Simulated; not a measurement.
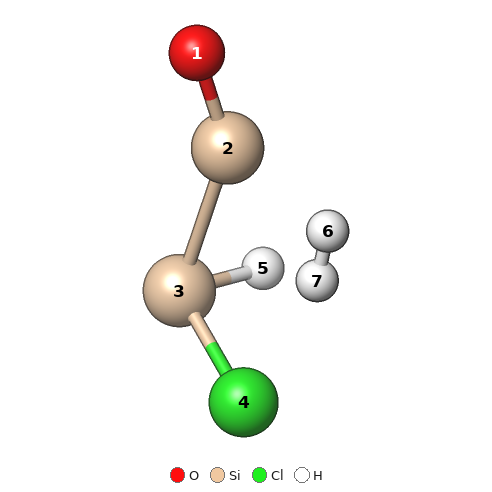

Atoms carry their numbers in the input. The computed structure is the end point of a PBE-D4/def2-SVP optimisation. No frequency run is at hand to confirm it as a minimum.

Which atoms are bonded, and how long are the bonds?

```json
{"bond": "O1–Si2", "length (Å)": "1.547"}
{"bond": "Si2–Si3", "length (Å)": "2.419"}
{"bond": "Si3–Cl4", "length (Å)": "2.128"}
{"bond": "Si3–H5", "length (Å)": "1.546"}
{"bond": "H6–H7", "length (Å)": "0.775"}
```

Run time: the calculation behind this (7 atoms in its input) took 84 s of wall time on 2 threads of Arm Neoverse V2. The host was shared, and the program was a development build.
